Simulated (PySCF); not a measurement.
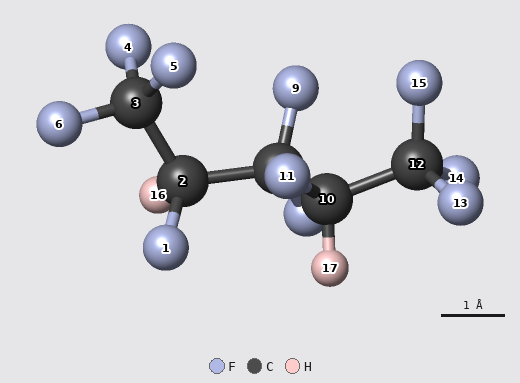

*The input geometry (ball-and-stick view, seen at a tilt; atoms are numbered from 1 in the order of the input).*

Bond lengths as drawn: C–C 1.55 Å, C–F 1.32 to 1.36 Å and C–H 1.10 Å.

Run report: C₅H₂F₁₀, NMR shielding calculation

System: C₅H₂F₁₀.
Method: GIAO PBE0/pcSseg-1 NMR shielding, non-relativistic, gas phase (PySCF 2.14.0).

The geometry comes from this level: GFN2-xTB. Figures and captions count atoms from 1; the log counts them from 0 in places.

### Input file
```
{"job": {"xc": "PBE0", "basis": "pcSseg-1", "kind": "nmr", "pop": true}, "charge": 0, "multiplicity": 1}
F     -1.416974    -1.617912     0.417983
C     -1.459757    -0.444243    -0.265027
C     -2.141809     0.638341     0.606339
F     -2.598699     1.620553    -0.174289
F     -1.346343     1.182881     1.515323
F     -3.188519     0.114927     1.238612
C     -0.032260    -0.054325    -0.724229
F      0.176831    -0.588024    -1.952490
F      0.042882     1.278842    -0.889300
C      1.081876    -0.584938     0.208821
F      0.745289    -0.426303     1.512464
C      2.429847     0.133538    -0.034266
F      3.403988    -0.497987     0.621809
F      2.752494     0.120136    -1.327627
F      2.417968     1.393343     0.375552
H     -2.087929    -0.596666    -1.155852
H      1.214117    -1.660135     0.016265
```

The first line tells a small driver script what to run in PySCF; the rest is the geometry in Å.

Hardware: 1 CPU thread, shared host.

Command:
```bash
OMP_NUM_THREADS=1 python <driver script> task.json out
```

### Output
```
coarse grid: 17536 points
cycle   1  E = -1188.3781260440  dE =  2.747e+00  |g| = 1.537e+00  |ddm| = 3.699e+00
cycle   2  E = -1187.8409861866  dE =  5.371e-01  |g| = 2.471e+00  |ddm| = 2.122e+00
cycle   3  E = -1188.7647908340  dE = -9.238e-01  |g| = 9.755e-02  |ddm| = 1.391e+00
cycle   4  E = -1188.7655629964  dE = -7.722e-04  |g| = 7.260e-02  |ddm| = 9.261e-02
cycle   5  E = -1188.7663869589  dE = -8.240e-04  |g| = 1.360e-02  |ddm| = 4.555e-02
cycle   6  E = -1188.7664104135  dE = -2.345e-05  |g| = 3.193e-03  |ddm| = 8.490e-03
cycle   7  E = -1188.7664121586  dE = -1.745e-06  |g| = 6.748e-04  |ddm| = 2.666e-03
final grid: 182824 points
cycle   8  E = -1188.9189601979  dE = -9.573e-05  |g| = 9.506e-03  |ddm| = 3.145e-02
cycle   9  E = -1188.9189431618  dE =  1.704e-05  |g| = 1.447e-02  |ddm| = 1.436e-02
cycle  10  E = -1188.9189763219  dE = -3.316e-05  |g| = 6.551e-04  |ddm| = 7.880e-03
cycle  11  E = -1188.9189763869  dE = -6.504e-08  |g| = 3.382e-04  |ddm| = 7.421e-04
cycle  12  E = -1188.9189764033  dE = -1.640e-08  |g| = 9.555e-05  |ddm| = 2.402e-04
cycle  13  E = -1188.9189764047  dE = -1.339e-09  |g| = 2.087e-05  |ddm| = 6.859e-05
cycle  14  E = -1188.9189764047  dE = -6.503e-11  |g| = 5.591e-06  |ddm| = 1.494e-05
```

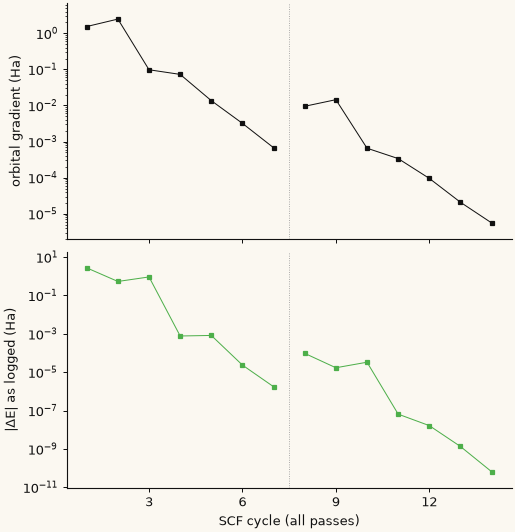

*Convergence of the self-consistent field: orbital gradient and size of the energy change against the SCF cycle. The dotted line marks the change from a coarse to the final integration grid.*

The first 7 cycles use a coarse grid, the final grid takes over at cycle 8, and the field converges after 14 cycles in all.

```
converged SCF energy = -1188.9189764047

GIAO shielding tensors (ppm)
atom      isotropic    diamagn.    paramagn.     s11        s22        s33       span
  0 F      409.585     472.397     -62.812    381.935    397.125    449.695     67.759
  1 C       89.568     244.449    -154.881     77.155     82.609    108.940     31.785
  2 C       57.918     242.562    -184.644     48.940     59.602     65.213     16.273
  3 F      250.189     471.919    -221.731    172.779    246.913    330.875    158.096
  4 F      263.961     476.246    -212.285    199.819    258.281    333.784    133.966
  5 F      260.567     467.573    -207.006    180.835    260.938    339.929    159.094
  6 C       63.119     243.495    -180.376     53.970     63.079     72.307     18.338
  7 F      282.477     474.053    -191.575    202.189    315.074    330.169    127.979
  8 F      311.460     475.372    -163.912    227.514    322.998    383.867    156.353
  9 C       95.242     242.983    -147.741     76.945     85.560    123.221     46.277
 10 F      410.005     473.873     -63.868    386.555    398.855    444.606     58.051
 11 C       57.144     242.179    -185.035     49.885     56.993     64.554     14.668
 12 F      252.373     468.020    -215.646    174.555    238.736    343.829    169.273
 13 F      260.810     472.549    -211.739    186.289    262.995    333.147    146.858
 14 F      264.571     472.942    -208.372    190.989    268.759    333.965    142.976
 15 H       26.355      27.970      -1.615     24.940     25.520     28.605      3.665
 16 H       26.424      28.759      -2.335     25.193     25.802     28.278      3.085
```

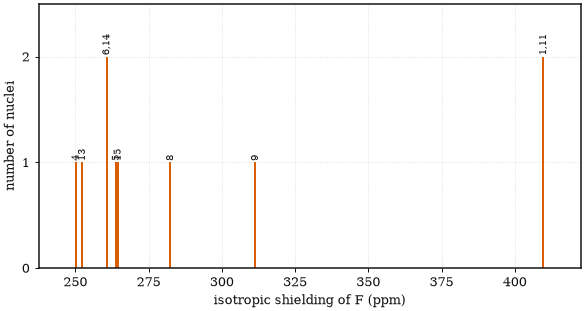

*Isotropic shieldings of the fluorine nuclei in this fixed geometry, labelled by atom number; shielding grows to the right, so chemical shift grows to the left.*

The least shielded is F4 (250.2 ppm), the most shielded F11 (410.0 ppm).

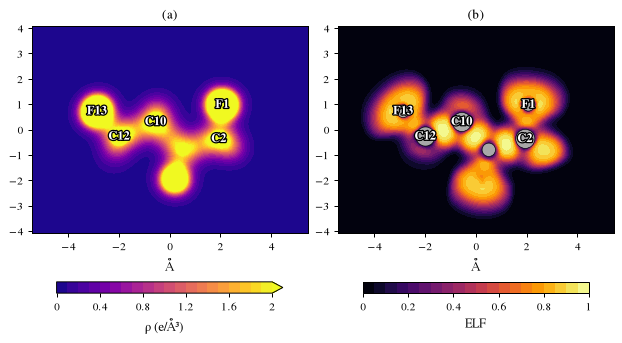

*(a) electron density; (b) electron localisation function on the plane of atoms C10, C12 and F13. Grey discs, where drawn, cover atomic cores.*

C–C (1.55 Å): ρ is about 1.7 e/Å³ halfway; the ELF peaks at about 1 between the atoms, as expected for localised, shared-pair bonding.

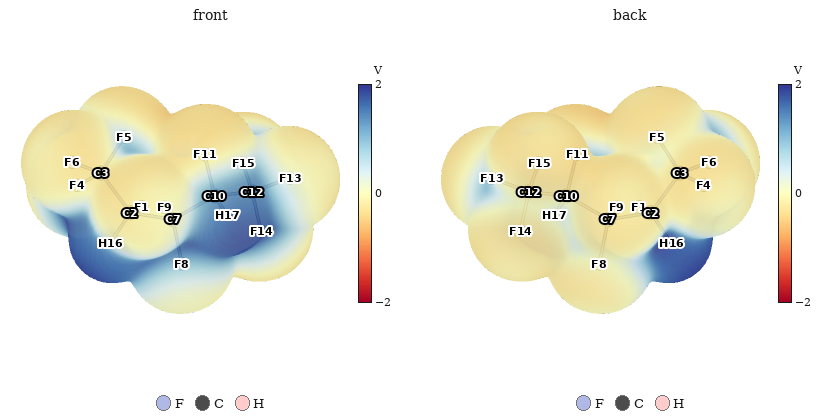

*The electrostatic potential painted on the density surface at 0.002 e/bohr³, seen at a tilt and from behind; red is negative and blue positive.*

A positive charge is drawn to the negative regions and a negative charge to the positive ones.

### Key numbers

```csv
quantity,value
outcome,converged
total energy,−1188.918976 hartree
HOMO,−10.39 eV
LUMO,0.32 eV
dipole moment,2.19 D
"isotropic shielding, F",250.2 to 410.0 ppm
"isotropic shielding, C",57.1 to 95.2 ppm
"isotropic shielding, H",26.4 to 26.4 ppm
wall time,91 s
peak memory,1.4 GiB
```

Hardware used: one thread of Arm Neoverse V1. The machine was shared with other jobs.
